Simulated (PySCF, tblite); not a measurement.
**C₄H₁₀AlBO: geometry, infrared bands and NMR shifts**

Aim: predict the infrared bands and NMR shifts of C₄H₁₀AlBO (`B/C(OC)=[C](/C)[AlH2]`).

Computed with tblite 0.8.0 and PySCF 2.14.0, with density-fitted response routines of our own, on a single molecule in the gas phase. Atoms count from 0, in the outputs and in this text.

### 1 The molecule as given

17 atoms, charge 0, multiplicity 1; geometry from: force field or distance geometry start.

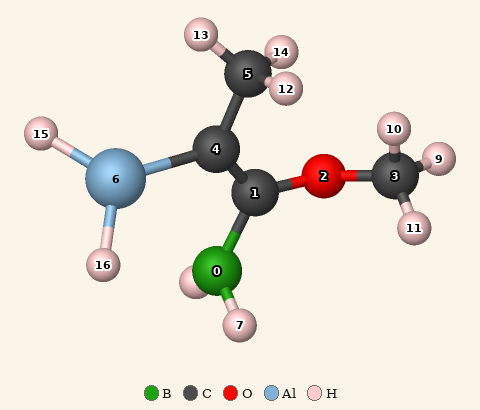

The starting geometry (boron green, carbon dark grey, oxygen red, aluminium light blue, hydrogen pink), atoms numbered.

### 2 Geometry optimisation with GFN2-xTB

The job: settings as JSON, then the geometry in Å.

```
{"job": {"kind": "relax", "xc": "GFN2-xTB", "basis": "xTB"}, "charge": 0, "multiplicity": 1}
B      0.796100     1.922400     0.327300
C     -0.026700     0.661700    -0.138500
O     -1.354600     0.794000    -0.312200
C     -2.410600     0.343300     0.464400
C      0.666800    -0.460900    -0.291000
C     -0.033700    -1.706900    -0.734000
Al     2.618300    -0.557000    -0.004600
H      0.746100     2.185400     1.486100
H      0.929500     2.847100    -0.396500
H     -3.376900     0.650300    -0.007700
H     -2.374500    -0.794400     0.435000
H     -2.432600     0.652800     1.516800
H     -0.412300    -2.155000     0.240000
H      0.687100    -2.405400    -1.233400
H     -0.869600    -1.385400    -1.389900
H      3.604500    -0.785000    -1.232800
H      3.236300     0.205200     1.260900
```

Started as:

```sh
> OMP_NUM_THREADS=1 python probes_run.py task.json out
```

One launch serves the whole session: the jobs run in the order shown.

Log:

```text
step      E/eV     max force
  0    -542.27291    2.661
  1    -542.58399    1.388
  2    -542.75043    0.908
  3    -542.83343    0.784
  4    -542.91714    0.711
  5    -542.94985    0.395
  6    -542.96634    0.278
  7    -542.97668    0.344
  8    -542.98567    0.343
  9    -542.99274    0.248
 10    -542.99921    0.217
 11    -543.00460    0.187
 12    -543.00949    0.181
 13    -543.01387    0.159
 14    -543.01772    0.186
 15    -543.02082    0.131
 16    -543.02312    0.100
 17    -543.02507    0.125
 18    -543.02707    0.125
 19    -543.02904    0.115
 20    -543.03094    0.108
 21    -543.03279    0.121
 22    -543.03461    0.141
 23    -543.03635    0.135
 24    -543.03773    0.097
 25    -543.03861    0.061
 26    -543.03924    0.076
 27    -543.03985    0.069
 28    -543.04054    0.064
 29    -543.04135    0.077
 30    -543.04238    0.106
 31    -543.04385    0.129
 32    -543.04613    0.131
 33    -543.04969    0.146
 34    -543.05432    0.157
 35    -543.05876    0.154
 36    -543.06225    0.181
 37    -543.06545    0.154
 38    -543.06937    0.175
 39    -543.07423    0.212
 40    -543.07983    0.208
 41    -543.08492    0.291
 42    -543.09232    0.206
 43    -543.10041    0.183
 44    -543.10755    0.196
 45    -543.11457    0.252
 46    -543.12196    0.247
 47    -543.12955    0.343
 48    -543.13867    0.370
 49    -543.15261    0.338
 50    -543.17680    0.392
 51    -543.19740    0.462
 52    -543.22115    0.826
 53    -543.26996    0.528
 54    -543.30926    0.266
 55    -543.32396    0.270
 56    -543.32924    0.210
 57    -543.33908    0.256
 58    -543.34580    0.427
 59    -543.35715    0.250
 60    -543.36328    0.184
 61    -543.37005    0.188
 62    -543.37558    0.207
 63    -543.38270    0.199
 64    -543.38849    0.174
 65    -543.39278    0.143
 66    -543.39632    0.159
 67    -543.39967    0.153
 68    -543.40202    0.154
 69    -543.40371    0.097
 70    -543.40454    0.079
 71    -543.40517    0.050
 72    -543.40572    0.068
 73    -543.40669    0.091
 74    -543.40770    0.098
 75    -543.40880    0.096
 76    -543.41005    0.095
 77    -543.41176    0.088
 78    -543.41405    0.108
 79    -543.41656    0.120
 80    -543.41901    0.119
 81    -543.42145    0.138
 82    -543.42437    0.125
 83    -543.42829    0.185
 84    -543.43316    0.199
 85    -543.43646    0.156
 86    -543.43826    0.079
 87    -543.43893    0.061
 88    -543.43965    0.053
 89    -543.44071    0.084
 90    -543.44190    0.100
 91    -543.44319    0.097
 92    -543.44523    0.125
 93    -543.44916    0.174
 94    -543.45580    0.237
 95    -543.46171    0.220
 96    -543.45643    0.405
 97    -543.47051    0.151
 98    -543.47327    0.133
 99    -543.48051    0.156
100    -543.48475    0.193
101    -543.49343    0.221
102    -543.49913    0.205
103    -543.50402    0.223
104    -543.50768    0.167
105    -543.51193    0.197
106    -543.51955    0.352
107    -543.52674    0.298
108    -543.53939    0.372
109    -543.55523    0.237
110    -543.54749    0.982
111    -543.57740    0.248
112    -543.59042    0.229
113    -543.61258    0.553
114    -543.62769    0.169
115    -543.63642    0.165
116    -543.64251    0.216
117    -543.64642    0.156
118    -543.64873    0.088
119    -543.65098    0.095
120    -543.65281    0.122
121    -543.65555    0.182
122    -543.65824    0.193
123    -543.66075    0.161
124    -543.66294    0.076
125    -543.66433    0.103
126    -543.66548    0.106
127    -543.66663    0.084
128    -543.66810    0.114
129    -543.67032    0.109
130    -543.67398    0.145
131    -543.67851    0.162
132    -543.68362    0.214
133    -543.69013    0.240
134    -543.68677    0.561
135    -543.69959    0.166
136    -543.70280    0.140
137    -543.70667    0.152
138    -543.70803    0.073
139    -543.70924    0.055
140    -543.70972    0.055
141    -543.70986    0.041
142    -543.70995    0.020
143    -543.71003    0.011
144    -543.71007    0.011
145    -543.71012    0.017
146    -543.71018    0.017
147    -543.71024    0.021
148    -543.71031    0.018
149    -543.71036    0.021
150    -543.71040    0.016
151    -543.71043    0.017
152    -543.71047    0.016
153    -543.71053    0.017
154    -543.71060    0.019
155    -543.71069    0.022
156    -543.71079    0.024
157    -543.71087    0.018
158    -543.71092    0.011
159    -543.71095    0.011
160    -543.71097    0.011
161    -543.71099    0.012
162    -543.71102    0.013
163    -543.71105    0.012
164    -543.71109    0.013
165    -543.71113    0.012
166    -543.71119    0.016
167    -543.71127    0.020
168    -543.71135    0.023
169    -543.71142    0.020
170    -543.71146    0.013
171    -543.71148    0.010
172    -543.71150    0.010
```

Step by step: (not every step is listed)

```csv
step,energy from step 0 (eV),largest force (eV/Å)
0,0.0000,2.6608
1,-0.3111,1.3882
2,-0.4775,0.9080
3,-0.5605,0.7843
4,-0.6442,0.7111
5,-0.6769,0.3954
6,-0.6934,0.2785
7,-0.7038,0.3445
8,-0.7128,0.3435
23,-0.7634,0.1351
38,-0.7965,0.1751
53,-0.9970,0.5278
68,-1.1291,0.1537
83,-1.1554,0.1849
98,-1.2004,0.1325
113,-1.3397,0.5529
128,-1.3952,0.1140
143,-1.4371,0.0114
158,-1.4380,0.0107
167,-1.4384,0.0198
168,-1.4384,0.0229
169,-1.4385,0.0201
170,-1.4385,0.0126
171,-1.4386,0.0104
172,-1.4386,0.0100
```

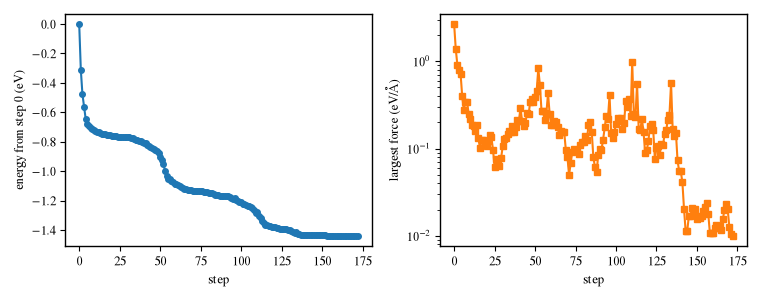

Energy and largest force along the relaxation.

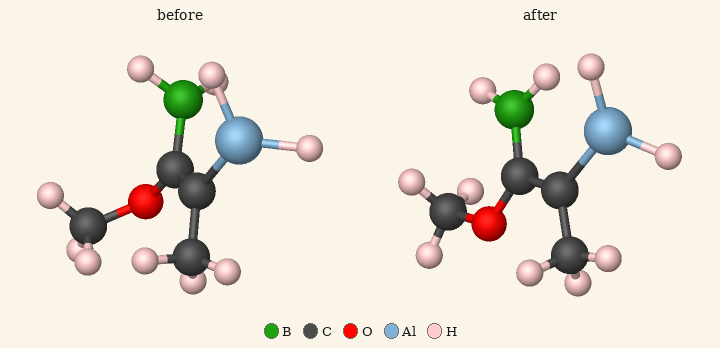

Before and after, at one scale.

Close pairs (by a distance rule), those that changed most:

```csv
bond,before (Å),after (Å),change (Å)
Al6–H16,1.601,1.548,-0.054
B0–C1,1.576,1.530,-0.046
C5–H12,1.137,1.091,-0.046
C3–H10,1.139,1.095,-0.044
C1–C4,1.328,1.372,+0.044
Al6–H15,1.592,1.555,-0.037
C1–O2,1.346,1.377,+0.031
C3–H9,1.118,1.090,-0.029
```

The next job starts from the end point, and lists it.

### 3 Infrared spectrum with GFN2-xTB

The job: settings as JSON, then the geometry in Å.

```
{"job": {"kind": "ir", "xc": "GFN2-xTB", "basis": "xTB"}, "charge": 0, "multiplicity": 1}
B      0.288031     1.627761     0.769777
C     -0.215107     0.314543     0.167282
O     -1.528563    -0.065997     0.008167
C     -2.532932     0.812033     0.445341
C      0.728649    -0.569473    -0.292369
C      0.299368    -1.844028    -0.963905
Al     2.696526    -0.327705    -0.136271
H      1.465075     1.748698     0.763363
H     -0.389570     2.481933     1.189719
H     -3.479152     0.316385     0.228756
H     -2.460361     1.002115     1.520785
H     -2.492758     1.766559    -0.089222
H     -0.160657    -2.515891    -0.237574
H      1.167496    -2.341827    -1.408129
H     -0.443674    -1.647638    -1.736741
H      3.517838    -1.055826    -1.237672
H      3.532792     0.310386     0.998783
```

Log:

```text
mode    cm-1     km/mol
  1      -4.9      2.39
  2      57.1      0.12
  3     111.2      3.38
  4     137.2      2.72
  5     162.1      3.13
  6     173.2      0.65
  7     212.9      0.96
  8     214.8      2.12
  9     309.7      7.87
 10     357.8      6.18
 11     372.3      2.41
 12     408.4     10.15
 13     483.5     35.29
 14     526.2     43.23
 15     623.3    147.25
 16     640.8     44.42
 17     786.2    449.38
 18     798.2     94.25
 19     811.4    126.18
 20     844.9     32.89
 21     960.8      1.24
 22    1022.0     13.04
 23    1076.9     49.97
 24    1116.8     44.21
 25    1127.4      2.58
 26    1152.5     94.53
 27    1166.4     33.84
 28    1274.6    245.50
 29    1372.2     11.84
 30    1405.2      1.98
 31    1449.6      4.37
 32    1458.1      9.08
 33    1469.7      5.47
 34    1484.6      8.94
 35    1502.0    114.12
 36    1740.7    384.83
 37    1772.0    319.74
 38    2494.5     95.67
 39    2660.9    162.61
 40    2931.9     43.27
 41    2933.1     19.44
 42    2948.0     49.25
 43    2978.5     12.66
 44    3001.9     12.12
 45    3014.2     23.43
```

Which atoms move in the most intense modes:

```csv
cm⁻¹,km/mol,atoms
623,147.2,"H15 36 %, H16 32 %, Al6 10 %"
786,449.4,"H15 31 %, H16 28 %, B0 11 %"
811,126.2,"H16 17 %, H7 17 %, B0 14 %, H15 13 %"
1275,245.5,"C1 47 %, B0 22 %, O2 11 %"
1502,114.1,"C4 48 %, C1 47 %"
1741,384.8,H15 94 %
1772,319.7,H16 94 %
2661,162.6,H8 91 %
```

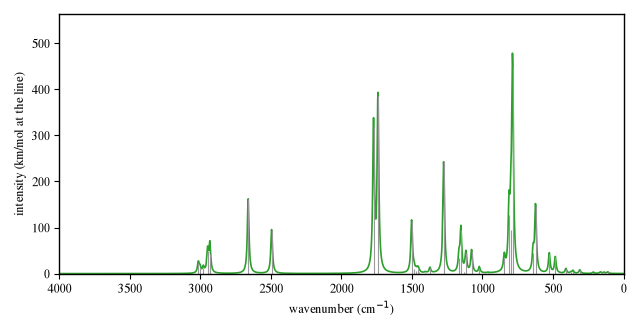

The infrared spectrum from these modes, unscaled. Lines are broadened to a width of 14 cm⁻¹ (Lorentzian).

### 4 Shielding tensors: PBE0/pcSseg-1

Same as in step 3 but for these lines:

```diff
@@ -1,2 +1,2 @@
-{"job": {"kind": "ir", "xc": "GFN2-xTB", "basis": "xTB"}, "charge": 0, "multiplicity": 1}
+{"job": {"kind": "nmr", "xc": "PBE0", "basis": "pcSseg-1"}, "charge": 0, "multiplicity": 1}
 B      0.288031     1.627761     0.769777
```

Level: GIAO PBE0/pcSseg-1 NMR shielding, non-relativistic, gas phase.

Log:

```text
coarse grid: 14344 points
cycle   1  E = -500.2954083739  dE =  5.313e-01  |g| = 5.200e-01  |ddm| = 3.581e+00
cycle   2  E = -500.2438553671  dE =  5.155e-02  |g| = 7.438e-01  |ddm| = 1.132e+00
cycle   3  E = -500.3524394754  dE = -1.086e-01  |g| = 1.093e-01  |ddm| = 7.498e-01
cycle   4  E = -500.3546455749  dE = -2.206e-03  |g| = 3.355e-02  |ddm| = 1.053e-01
cycle   5  E = -500.3548363812  dE = -1.908e-04  |g| = 1.806e-02  |ddm| = 4.267e-02
cycle   6  E = -500.3549241418  dE = -8.776e-05  |g| = 5.135e-03  |ddm| = 2.114e-02
cycle   7  E = -500.3549314044  dE = -7.263e-06  |g| = 8.802e-04  |ddm| = 5.389e-03
final grid: 132864 points
cycle   8  E = -500.4055580510  dE = -3.310e-05  |g| = 1.206e-02  |ddm| = 3.299e-02
cycle   9  E = -500.4055216604  dE =  3.639e-05  |g| = 1.833e-02  |ddm| = 2.142e-02
cycle  10  E = -500.4055866424  dE = -6.498e-05  |g| = 2.633e-03  |ddm| = 1.444e-02
cycle  11  E = -500.4055883683  dE = -1.726e-06  |g| = 4.348e-04  |ddm| = 2.686e-03
cycle  12  E = -500.4055884100  dE = -4.165e-08  |g| = 1.723e-04  |ddm| = 5.077e-04
cycle  13  E = -500.4055884170  dE = -7.064e-09  |g| = 3.918e-05  |ddm| = 1.669e-04
cycle  14  E = -500.4055884174  dE = -3.865e-10  |g| = 1.215e-05  |ddm| = 4.647e-05
converged SCF energy = -500.4055884174

GIAO shielding tensors (ppm)
atom      isotropic    diamagn.    paramagn.     s11        s22        s33       span
  0 B       36.795     197.770    -160.976    -15.036      2.339    123.080    138.116
  1 C       -5.898     252.928    -258.826   -105.799    -12.595    100.699    206.498
  2 O      200.406     399.628    -199.222     55.263    239.214    306.741    251.478
  3 C      127.182     243.245    -116.063    102.456    103.995    175.094     72.638
  4 C      -13.888     258.932    -272.820   -115.132    -72.536    146.004    261.136
  5 C      163.576     246.423     -82.847    143.822    169.327    177.579     33.757
  6 Al     305.438     796.185    -490.747    242.500    302.806    371.007    128.507
  7 H       25.216      32.857      -7.641     20.088     26.278     29.284      9.196
  8 H       24.801      31.481      -6.680     19.262     26.642     28.499      9.237
  9 H       27.485      28.066      -0.581     23.586     26.335     32.533      8.947
 10 H       27.683      29.019      -1.336     24.621     25.065     33.362      8.741
 11 H       27.733      29.050      -1.317     24.767     25.191     33.240      8.473
 12 H       29.504      29.479       0.026     25.570     27.986     34.957      9.387
 13 H       28.901      29.562      -0.661     24.680     28.530     33.492      8.812
 14 H       29.099      30.030      -0.931     24.645     28.713     33.940      9.295
 15 H       26.267      29.471      -3.204     24.031     25.277     29.494      5.463
 16 H       26.122      29.270      -3.148     23.486     24.983     29.897      6.410
```

Wall time 81 s (1 thread of Intel Xeon at 2.50GHz, shared host); peak memory 0.8 GiB.

The references, computed at this level on geometries of the same kind, shield at (ppm): ¹H TMS 31.72, ¹³C TMS 186.9, ¹⁷O H2O 336.1, ¹¹B BF3·OEt2 100.1, ²⁷Al AlH4- 490.0. Their shielding less the atom's gives the shift. The references are single molecules in the gas phase, so shifts against H2O, NH3, PH3, H3PO4 or CFCl3 are not on the usual liquid scales and can be off by tens of ppm. Shifts against hydride references such as AlH4− lie on their own scale. Atoms listed in one row are averaged.

```csv
atoms,environment,σ (ppm),δ (ppm)
C4,β carbon of an enol-ether or enamine type C=C,-13.9,200.8
C1,alkene carbon bearing oxygen,-5.9,192.8
C3,methyl carbon bonded to O,127.2,59.7
C5,allylic methyl carbon,163.6,23.3
"H7, H8",hydrogen on a boron bonded to C,25.01,6.71
"H15, H16",hydrogen on an aluminium bonded to C,26.19,5.52
"H9, H10, H11",hydrogen on a methyl carbon bonded to O,27.63,4.08
"H12, H13, H14",hydrogen on an allylic methyl carbon,29.17,2.55
B0,"boron bonded to C, 2 H",36.8,63.3
O2,ether oxygen,200.4,135.7
Al6,"aluminium bonded to C, 2 H",305.4,184.5
```

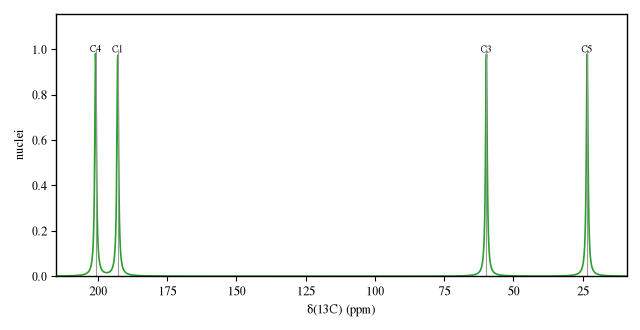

¹³C lines at the computed shifts, without couplings. Lines are broadened to a width of 0.71 ppm (Lorentzian).

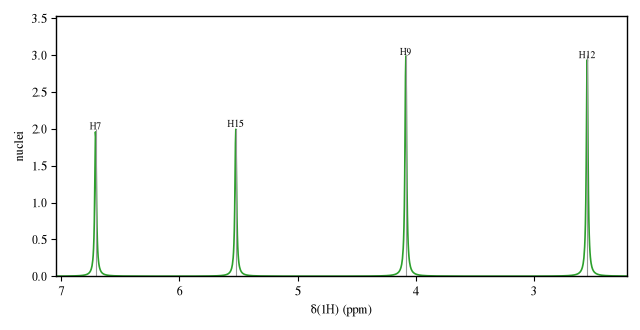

¹H lines at the computed shifts, without couplings. Lines are broadened to a width of 0.02 ppm (Lorentzian).

Charges from the same density, by scheme (e):

```csv
atoms,Mulliken,IAO,Hirshfeld,ESP fit
B0,0.12,-0.06,0.10,0.05
C1,0.13,0.08,-0.01,0.16
O2,-0.49,-0.33,-0.10,-0.16
C3,-0.03,-0.20,-0.04,-0.32
C4,-0.61,-0.27,-0.12,-0.31
C5,-0.18,-0.42,-0.13,-0.38
Al6,0.82,0.72,0.50,0.92
```

IAO charges:

B0 -0.06; C1 0.08; O2 -0.33; C3 -0.20; C4 -0.27; C5 -0.42; Al6 0.72; H7 0.01; H8 0.01; H9 0.16; H10 0.13; H11 0.13; H12 0.16; H13 0.14; H14 0.16; H15 -0.22; H16 -0.21

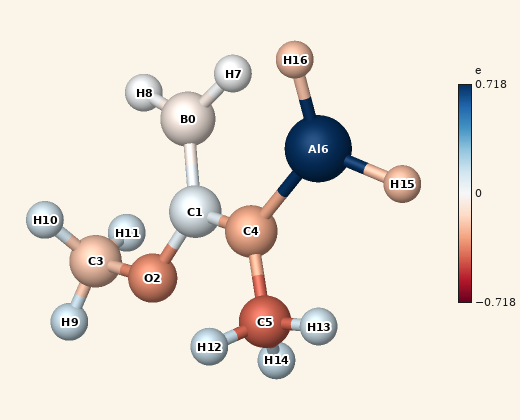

IAO charges, as colours on the atoms.

Mayer bond orders: B0–C1 1.08, C1–O2 1.01, O2–C3 0.90, C1–C4 1.56, C4–C5 1.08, C4–Al6 0.82.

### 5 Outcome

| quantity | value |
| --- | --- |
| strongest single infrared mode (GFN2-xTB) | 786 cm⁻¹, 449 km/mol |
| zero-point energy (GFN2-xTB) | 76.5 kcal/mol |
| ¹³C shifts against TMS (PBE0/pcSseg-1) | 200.8, 192.8, 59.7, 23.3 ppm |
| ¹H shifts against TMS (PBE0/pcSseg-1, means over atoms taken as alike) | 6.71, 5.52, 4.08, 2.55 ppm |
| ¹¹B shifts against BF3·OEt2 (PBE0/pcSseg-1) | 63.3 ppm |
| ¹⁷O shifts against H2O (PBE0/pcSseg-1) | 135.7 ppm |
| ²⁷Al shifts against AlH4- (PBE0/pcSseg-1) | 184.5 ppm |

In words: The optimisation took 172 steps and gained 1.439 eV; among the close pairs (by a distance rule), Al6–H16 changed most, from 1.601 to 1.548 Å. The lowest mode is slightly imaginary (5i cm⁻¹), a soft motion within the noise of the Hessian, so the minimum is not strictly shown. The strongest single mode, at 786 cm⁻¹, is carried by H15, H16, B0. Unscaled tight-binding wavenumbers are off by several per cent, some by more. Its intensities can rank the bands wrongly.
